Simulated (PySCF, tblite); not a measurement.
**C₂H₁₃BrSi₄: geometry, infrared bands and NMR shifts**

Wanted: the infrared bands and NMR shifts of C₂H₁₃BrSi₄ (`[SiH3][SiH2]C[SiH2][SiH2]CBr`), by calculation.

The runs use tblite 0.8.0 and PySCF 2.14.0, with density-fitted response routines of our own; the level of theory stands in each step. All values are computed, except where a source is named. Atoms are numbered from 0 throughout.

### 1 The molecule as given

20 atoms, charge 0, multiplicity 1; geometry from: force field or distance geometry start.

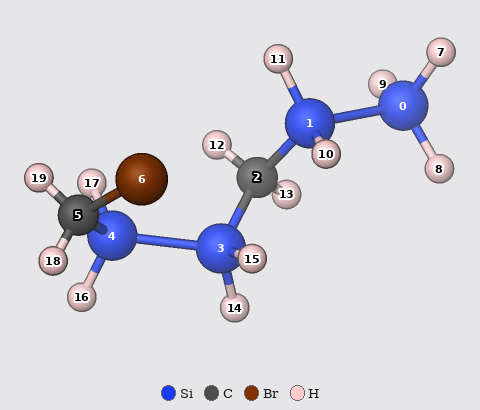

The starting geometry (silicon blue, carbon dark grey, bromine brown, hydrogen pink), atoms numbered.

### 2 Relaxing the molecule with GFN2-xTB

What the job is given:

```
{"job": {"kind": "relax", "xc": "GFN2-xTB", "basis": "xTB"}, "charge": 0, "multiplicity": 1}
Si     3.823800     0.813100    -0.447100
Si     1.593400     1.014100    -0.634400
C      0.895900    -0.648700    -0.142100
Si    -0.545800    -0.470700     1.048300
Si    -2.370800    -1.193800     0.037400
C     -3.606400     0.119900    -0.372800
Br    -2.892200     1.901900    -0.429300
H      4.472400     1.950400    -1.092300
H      4.117800     0.731800     0.988900
H      4.198500    -0.411600    -1.170100
H      1.124400     2.099900     0.220100
H      1.299000     1.301200    -2.043400
H      0.550800    -1.118400    -1.089700
H      1.708700    -1.284000     0.272000
H     -0.241400    -1.427000     2.146700
H     -0.659000     0.864600     1.630900
H     -2.994500    -2.211200     0.903100
H     -2.005600    -1.912300    -1.214700
H     -4.455800     0.006000     0.349800
H     -4.018400    -0.114600    -1.373800
```

The run is started by

```sh
$ OMP_NUM_THREADS=1 python probes_run.py task.json out
```

The driver reads the jobs from task.json and runs them one after another.

What it wrote:

```text
step      E/eV     max force
  0    -594.39706    2.011
  1    -594.55674    0.807
  2    -594.62669    0.571
  3    -594.69045    0.601
  4    -594.76599    0.613
  5    -594.80037    0.494
  6    -594.82877    0.362
  7    -594.85648    0.435
  8    -594.88208    0.459
  9    -594.90822    0.422
 10    -594.92594    0.275
 11    -594.93281    0.184
 12    -594.93608    0.166
 13    -594.93885    0.134
 14    -594.94101    0.155
 15    -594.94344    0.150
 16    -594.94643    0.200
 17    -594.94958    0.182
 18    -594.95227    0.121
 19    -594.95458    0.141
 20    -594.95680    0.121
 21    -594.95895    0.103
 22    -594.96061    0.076
 23    -594.96180    0.064
 24    -594.96296    0.102
 25    -594.96433    0.116
 26    -594.96574    0.087
 27    -594.96699    0.083
 28    -594.96817    0.081
 29    -594.96957    0.127
 30    -594.97144    0.143
 31    -594.97350    0.099
 32    -594.97528    0.094
 33    -594.97687    0.092
 34    -594.97861    0.125
 35    -594.98051    0.111
 36    -594.98256    0.115
 37    -594.98472    0.125
 38    -594.98703    0.137
 39    -594.98962    0.142
 40    -594.99251    0.114
 41    -594.99527    0.131
 42    -594.99772    0.162
 43    -594.99993    0.121
 44    -595.00180    0.084
 45    -595.00355    0.123
 46    -595.00500    0.224
 47    -595.00811    0.184
 48    -595.01256    0.127
 49    -595.01592    0.130
 50    -595.01817    0.153
 51    -595.02123    0.178
 52    -595.02638    0.192
 53    -595.03136    0.151
 54    -595.03537    0.196
 55    -595.03751    0.135
 56    -595.04027    0.119
 57    -595.04238    0.121
 58    -595.04498    0.088
 59    -595.04682    0.099
 60    -595.04920    0.104
 61    -595.05109    0.084
 62    -595.05235    0.066
 63    -595.05290    0.074
 64    -595.05348    0.047
 65    -595.05397    0.046
 66    -595.05468    0.048
 67    -595.05539    0.053
 68    -595.05622    0.050
 69    -595.05684    0.051
 70    -595.05743    0.053
 71    -595.05802    0.052
 72    -595.05875    0.052
 73    -595.05966    0.057
 74    -595.06048    0.055
 75    -595.06101    0.042
 76    -595.06135    0.047
 77    -595.06173    0.048
 78    -595.06227    0.059
 79    -595.06287    0.054
 80    -595.06333    0.040
 81    -595.06363    0.042
 82    -595.06393    0.044
 83    -595.06443    0.058
 84    -595.06523    0.075
 85    -595.06622    0.070
 86    -595.06714    0.076
 87    -595.06791    0.084
 88    -595.06874    0.085
 89    -595.06985    0.095
 90    -595.07117    0.087
 91    -595.07230    0.077
 92    -595.07312    0.085
 93    -595.07394    0.071
 94    -595.07523    0.077
 95    -595.07701    0.096
 96    -595.07893    0.094
 97    -595.08039    0.066
 98    -595.08133    0.066
 99    -595.08220    0.084
100    -595.08358    0.092
101    -595.08558    0.121
102    -595.08800    0.140
103    -595.08992    0.110
104    -595.09116    0.064
105    -595.09177    0.051
106    -595.09256    0.058
107    -595.09352    0.073
108    -595.09509    0.098
109    -595.09712    0.108
110    -595.09937    0.098
111    -595.10130    0.065
112    -595.10264    0.076
113    -595.10362    0.088
114    -595.10464    0.088
115    -595.10571    0.089
116    -595.10706    0.075
117    -595.10878    0.070
118    -595.11005    0.089
119    -595.11151    0.098
120    -595.11304    0.085
121    -595.11465    0.086
122    -595.11598    0.101
123    -595.11708    0.088
124    -595.11778    0.080
125    -595.11831    0.049
126    -595.11860    0.031
127    -595.11887    0.038
128    -595.11927    0.051
129    -595.11962    0.043
130    -595.11993    0.041
131    -595.12015    0.029
132    -595.12031    0.027
133    -595.12050    0.029
134    -595.12078    0.039
135    -595.12112    0.041
136    -595.12147    0.045
137    -595.12182    0.043
138    -595.12215    0.040
139    -595.12252    0.047
140    -595.12292    0.041
141    -595.12339    0.060
142    -595.12391    0.056
143    -595.12462    0.052
144    -595.12538    0.057
145    -595.12593    0.058
146    -595.12653    0.054
147    -595.12699    0.045
148    -595.12744    0.056
149    -595.12792    0.046
150    -595.12851    0.037
151    -595.12880    0.036
152    -595.12911    0.028
153    -595.12931    0.030
154    -595.12947    0.025
155    -595.12960    0.027
156    -595.12972    0.025
157    -595.12985    0.022
158    -595.12996    0.021
159    -595.13004    0.020
160    -595.13010    0.019
161    -595.13017    0.020
162    -595.13024    0.020
163    -595.13032    0.024
164    -595.13039    0.023
165    -595.13045    0.016
166    -595.13051    0.017
167    -595.13057    0.022
168    -595.13063    0.028
169    -595.13071    0.027
170    -595.13080    0.019
171    -595.13089    0.019
172    -595.13096    0.015
173    -595.13102    0.020
174    -595.13109    0.021
175    -595.13121    0.026
176    -595.13136    0.033
177    -595.13150    0.027
178    -595.13160    0.025
179    -595.13169    0.027
180    -595.13182    0.031
181    -595.13196    0.029
182    -595.13209    0.025
183    -595.13218    0.021
184    -595.13226    0.019
185    -595.13234    0.021
186    -595.13243    0.020
187    -595.13251    0.023
188    -595.13259    0.023
189    -595.13269    0.026
190    -595.13282    0.033
191    -595.13298    0.030
192    -595.13310    0.021
193    -595.13318    0.020
194    -595.13324    0.020
195    -595.13328    0.020
196    -595.13332    0.016
197    -595.13335    0.013
198    -595.13337    0.012
199    -595.13338    0.008
```

Along the way: (not every step is listed)

```
step  energy from step 0 (eV)  largest force (eV/Å)
   0                   0.0000                2.0105
   1                  -0.1597                0.8068
   2                  -0.2296                0.5709
   3                  -0.2934                0.6009
   4                  -0.3689                0.6126
   5                  -0.4033                0.4940
   6                  -0.4317                0.3620
   7                  -0.4594                0.4348
   8                  -0.4850                0.4585
  26                  -0.5687                0.0872
  44                  -0.6047                0.0843
  62                  -0.6553                0.0656
  80                  -0.6663                0.0403
  98                  -0.6843                0.0655
 116                  -0.7100                0.0749
 134                  -0.7237                0.0390
 152                  -0.7320                0.0277
 170                  -0.7337                0.0194
 188                  -0.7355                0.0226
 194                  -0.7362                0.0195
 195                  -0.7362                0.0196
 196                  -0.7363                0.0161
 197                  -0.7363                0.0127
 198                  -0.7363                0.0116
 199                  -0.7363                0.0078
```

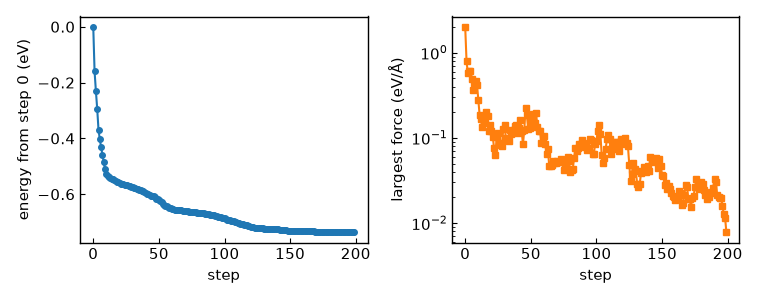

Energy and largest force along the relaxation.

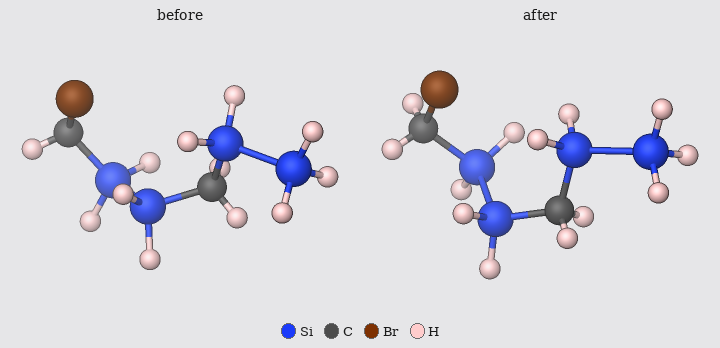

The geometry before (left) and after (right).

Distances of close pairs at the start and the end, largest changes first:

```
   bond  before (Å)  after (Å)  change (Å)
Si3–Si4       2.208      2.316      +0.108
 Si4–C5       1.850      1.918      +0.068
Si0–Si1       2.247      2.311      +0.064
 Si1–C2       1.869      1.913      +0.044
 C5–Br6       1.921      1.956      +0.035
 C5–H18       1.121      1.087      -0.034
 C2–Si3       1.878      1.901      +0.023
 C5–H19       1.108      1.087      -0.021
```

The end geometry stands in the next job.

### 3 Vibrational analysis with GFN2-xTB

What the job is given:

```
{"job": {"kind": "ir", "xc": "GFN2-xTB", "basis": "xTB"}, "charge": 0, "multiplicity": 1}
Si     3.731295     0.890804    -0.947348
Si     1.465297     0.809645    -0.498963
C      1.081139    -0.669109     0.652796
Si    -0.695961    -0.796335     1.315510
Si    -2.215566    -1.138116    -0.398552
C     -3.521018     0.266700    -0.401447
Br    -2.640629     1.980542    -0.736567
H      4.125795     2.107907    -1.659854
H      4.548233     0.840659     0.271071
H      4.185046    -0.234228    -1.773217
H      0.963602     2.021285     0.161392
H      0.649419     0.619280    -1.708626
H      1.324642    -1.594185     0.126443
H      1.760349    -0.628015     1.505827
H     -0.761155    -1.920118     2.268035
H     -0.987921     0.413438     2.099714
H     -3.041575    -2.352699    -0.294776
H     -1.676351    -1.136261    -1.765062
H     -4.030758     0.373476     0.553084
H     -4.269030     0.156009    -1.182192
```

What it wrote:

```text
mode    cm-1     km/mol
  1      17.8      0.04
  2      21.2      0.71
  3      33.3      0.05
  4      40.9      1.68
  5      64.4      1.45
  6      92.0      0.52
  7     102.2      0.53
  8     123.7      1.15
  9     172.8      2.47
 10     200.9      4.14
 11     364.6     35.78
 12     372.3     43.79
 13     417.5     16.34
 14     429.4     48.56
 15     443.5     10.35
 16     457.7      7.86
 17     475.4      3.70
 18     513.7     10.31
 19     550.3      6.79
 20     560.8      6.52
 21     603.1    169.46
 22     620.1    191.70
 23     660.8    250.71
 24     678.9    496.72
 25     697.7    203.34
 26     717.7    257.65
 27     725.1     83.28
 28     756.3     86.58
 29     774.7    664.53
 30     797.2    220.40
 31     804.3    105.83
 32     814.3     58.71
 33     816.7    108.79
 34     819.0    122.38
 35     825.1    139.83
 36    1023.3      5.98
 37    1082.8      9.47
 38    1136.3     81.30
 39    1171.7      8.99
 40    1435.8     12.95
 41    1461.1      0.48
 42    2152.3    256.05
 43    2173.0    251.38
 44    2182.8    241.25
 45    2187.4    239.20
 46    2204.1     50.59
 47    2212.9     99.90
 48    2218.8    570.48
 49    2223.7    618.34
 50    2243.5    274.36
 51    2952.8     35.47
 52    2967.3     19.53
 53    3002.9     10.26
 54    3006.6      7.18
```

Which atoms move in the most intense modes:

```
cm⁻¹  km/mol                                 atoms
 679   496.7          H11 45 %, H10 25 %, Si1 10 %
 718   257.6  C5 19 %, C2 13 %, Si4 11 %, H19 10 %
 775   664.5  H11 25 %, H10 24 %, H9 14 %, H8 14 %
2152   256.1                              H14 87 %
2173   251.4                    H11 71 %, H16 13 %
2219   570.5                     H8 43 %, H17 42 %
2224   618.3                     H9 58 %, H10 27 %
2244   274.4                               H7 96 %
```

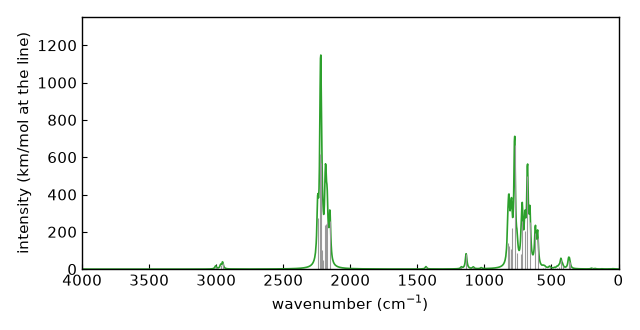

The infrared spectrum from these modes, unscaled. Lines are broadened to a width of 14 cm⁻¹ (Lorentzian).

### 4 Nuclear shieldings: PBE0/pcSseg-1

Settings changed since step 3:

```diff
@@ -1,2 +1,2 @@
-{"job": {"kind": "ir", "xc": "GFN2-xTB", "basis": "xTB"}, "charge": 0, "multiplicity": 1}
+{"job": {"kind": "nmr", "xc": "PBE0", "basis": "pcSseg-1"}, "charge": 0, "multiplicity": 1}
 Si     3.731295     0.890804    -0.947348
```

Method: GIAO PBE0/pcSseg-1 NMR shielding, non-relativistic, gas phase.

What it wrote:

```text
coarse grid: 75480 points
cycle   1  E = -3814.8985009982  dE = -1.185e+00  |g| = 7.573e-01  |ddm| = 3.991e+00
cycle   2  E = -3814.8919629688  dE =  6.538e-03  |g| = 5.078e-01  |ddm| = 6.670e-01
cycle   3  E = -3814.9296796216  dE = -3.772e-02  |g| = 1.836e-01  |ddm| = 5.300e-01
cycle   4  E = -3814.9385562997  dE = -8.877e-03  |g| = 2.968e-02  |ddm| = 1.900e-01
cycle   5  E = -3814.9387079543  dE = -1.517e-04  |g| = 4.027e-03  |ddm| = 2.920e-02
cycle   6  E = -3814.9387112950  dE = -3.341e-06  |g| = 1.136e-03  |ddm| = 6.476e-03
final grid: 153032 points
cycle   7  E = -3814.9386714138  dE = -1.029e-07  |g| = 1.239e-03  |ddm| = 4.323e-03
cycle   8  E = -3814.9386713051  dE =  1.087e-07  |g| = 1.427e-03  |ddm| = 3.195e-03
cycle   9  E = -3814.9386717733  dE = -4.681e-07  |g| = 1.833e-04  |ddm| = 1.577e-03
cycle  10  E = -3814.9386717819  dE = -8.659e-09  |g| = 2.113e-05  |ddm| = 2.007e-04
cycle  11  E = -3814.9386717820  dE = -9.186e-11  |g| = 4.499e-06  |ddm| = 2.772e-05
converged SCF energy = -3814.9386717820

GIAO shielding tensors (ppm)
atom      isotropic    diamagn.    paramagn.     s11        s22        s33       span
  0 Si     465.851     879.485    -413.633    452.923    461.117    483.514     30.591
  1 Si     423.982     881.170    -457.188    395.319    417.807    458.820     63.501
  2 C      200.616     257.762     -57.146    192.835    197.984    211.029     18.195
  3 Si     422.666     880.518    -457.852    396.008    398.496    473.494     77.486
  4 Si     418.608     879.749    -461.141    384.794    412.993    458.037     73.243
  5 C      163.478     251.229     -87.751    142.227    151.346    196.861     54.633
  6 Br    2390.256    3124.829    -734.573   2070.889   2121.412   2978.467    907.578
  7 H       28.273      28.091       0.182     24.574     25.823     34.423      9.849
  8 H       28.329      28.491      -0.162     24.729     26.496     33.763      9.035
  9 H       28.290      28.529      -0.238     24.810     26.298     33.762      8.952
 10 H       27.675      30.376      -2.701     23.479     27.860     31.685      8.206
 11 H       27.393      30.638      -3.246     23.019     27.794     31.365      8.346
 12 H       32.098      32.981      -0.883     26.598     30.151     39.544     12.946
 13 H       31.706      31.958      -0.251     25.049     29.969     40.101     15.052
 14 H       27.325      29.347      -2.022     22.862     25.421     33.692     10.830
 15 H       27.505      30.064      -2.559     24.442     26.512     31.561      7.119
 16 H       27.440      29.155      -1.715     22.899     25.224     34.196     11.297
 17 H       27.574      29.846      -2.272     25.245     25.786     31.691      6.447
 18 H       29.049      29.366      -0.316     22.939     26.956     37.253     14.314
 19 H       28.675      28.150       0.525     21.378     27.027     37.621     16.243
```

Run time: 89 s. Hardware: 1 thread of Arm Neoverse N1, shared host; peak memory 1.1 GiB.

The references, computed at this level on geometries of the same kind, shield at (ppm): ¹H TMS 31.72, ¹³C TMS 186.9, ²⁹Si TMS 349.2, ⁷⁹Br HBr 2622. Their shielding less the atom's gives the shift. The references are single molecules in the gas phase. Atoms listed in one row are averaged.

```
     atoms                                 environment  σ (ppm)  δ (ppm)  δ scaled to CDCl3
        C5                 sp3 CH2 bonded to Br and Si    163.5     23.4                6.1
        C2                      sp3 CH2 bonded to 2 Si    200.6    -13.7              -15.3
  H14, H15       hydrogen on a silicon bonded to C, Si    27.41     4.30                  –
  H16, H17       hydrogen on a silicon bonded to C, Si    27.51     4.21                  –
  H10, H11       hydrogen on a silicon bonded to C, Si    27.53     4.18                  –
H7, H8, H9          hydrogen on a silicon bonded to Si    28.30     3.42                  –
  H18, H19  hydrogen on an sp3 CH2 bonded to Br and Si    28.86     2.85               2.80
  H12, H13       hydrogen on an sp3 CH2 bonded to 2 Si    31.90    -0.19              -0.07
       Si4                silicon bonded to C, Si, 2 H    418.6    -69.4                  –
       Si3                silicon bonded to C, Si, 2 H    422.7    -73.5                  –
       Si1                silicon bonded to C, Si, 2 H    424.0    -74.8                  –
       Si0                   silicon bonded to Si, 3 H    465.9   -116.7                  –
       Br6                         bromine bonded to C     2390      232                  –
```

The scaled column applies a straight-line fit of computed shieldings to shifts measured in CDCl3, with any fitted terms for Cl, Br or S neighbours (root-mean-square error 0.16 ppm for H, 1.9 ppm for C).

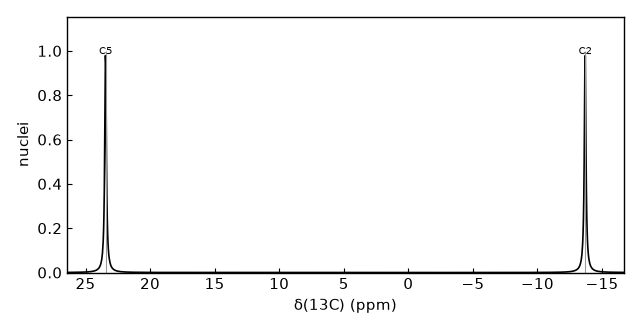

¹³C lines at the computed shifts, without couplings. Lines are broadened to a width of 0.15 ppm (Lorentzian).

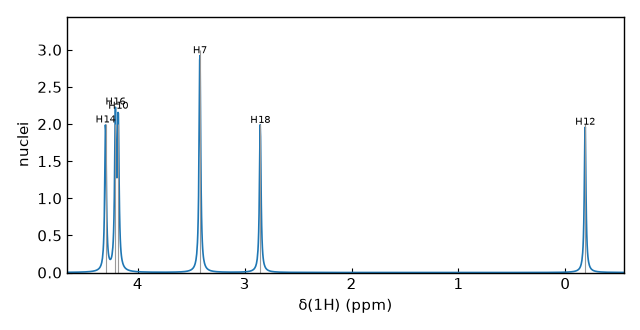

¹H lines at the computed shifts, without couplings. Lines are broadened to a width of 0.02 ppm (Lorentzian).

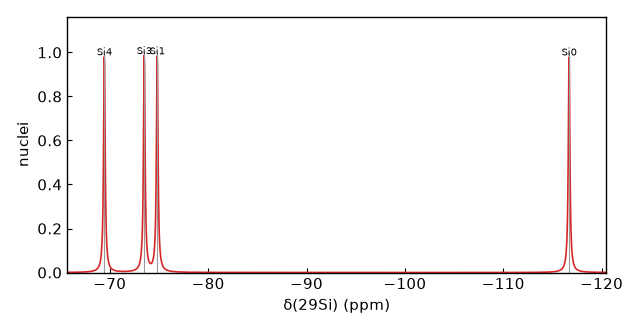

²⁹Si lines at the computed shifts, without couplings. Lines are broadened to a width of 0.19 ppm (Lorentzian).

Charges from the same density, by scheme (e):

```
atoms  Mulliken    IAO  Hirshfeld  ESP fit
  Si0      0.19   0.28       0.21     0.06
  Si1      0.33   0.46       0.24     0.40
   C2     -0.85  -0.79      -0.24    -0.61
  Si3      0.33   0.46       0.25     0.36
  Si4      0.35   0.45       0.24     0.36
   C5     -0.48  -0.56      -0.14    -0.60
  Br6     -0.18  -0.06      -0.03    -0.10
```

Mulliken charges:

Si0 0.19; Si1 0.33; C2 -0.85; Si3 0.33; Si4 0.35; C5 -0.48; Br6 -0.18; H7 -0.06; H8 -0.06; H9 -0.06; H10 -0.04; H11 -0.03; H12 0.17; H13 0.18; H14 -0.04; H15 -0.02; H16 -0.05; H17 -0.03; H18 0.18; H19 0.18

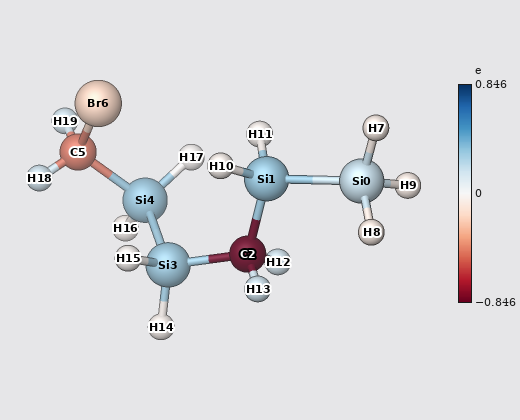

Mulliken charges, as colours on the atoms.

Mayer bond orders: Si0–Si1 0.93, Si1–C2 0.89, C2–Si3 0.91, Si3–Si4 0.90, Si4–C5 0.84, C5–Br6 0.98.

### 5 Outcome

```
                                                              quantity                                    value
                             strongest single infrared mode (GFN2-xTB)                     775 cm⁻¹, 665 km/mol
                                          zero-point energy (GFN2-xTB)                            79.5 kcal/mol
                                ¹³C shifts against TMS (PBE0/pcSseg-1)                          23.4, -13.7 ppm
¹H shifts against TMS (PBE0/pcSseg-1, means over atoms taken as alike)  4.30, 4.21, 4.18, 3.42, 2.85, -0.19 ppm
                               ²⁹Si shifts against TMS (PBE0/pcSseg-1)          -69.4, -73.5, -74.8, -116.7 ppm
                               ⁷⁹Br shifts against HBr (PBE0/pcSseg-1)                                  232 ppm
```

Over 199 steps the energy fell by 0.736 eV; of the close pairs, Si3–Si4 changed most, 2.208 to 2.316 Å. All 54 modes are real, so the xTB geometry is a minimum. The strongest single mode, at 775 cm⁻¹, is carried by H11, H10, H9, H8. GFN2-xTB is a fitted tight-binding method: band positions and strengths are rough. Its intensities can rank the bands wrongly. C5 stands next to heavy halogen, whose spin-orbit shielding this run leaves out, so the computed shift lies too far downfield, most of all for carbon beside Br or I. At PBE0/pcSseg-1: The widest tensor belongs to Br6: span 908 ppm, with a paramagnetic part of -735 ppm. Spin-orbit coupling is left out, which matters for shieldings and couplings at and beside the heavy atoms.
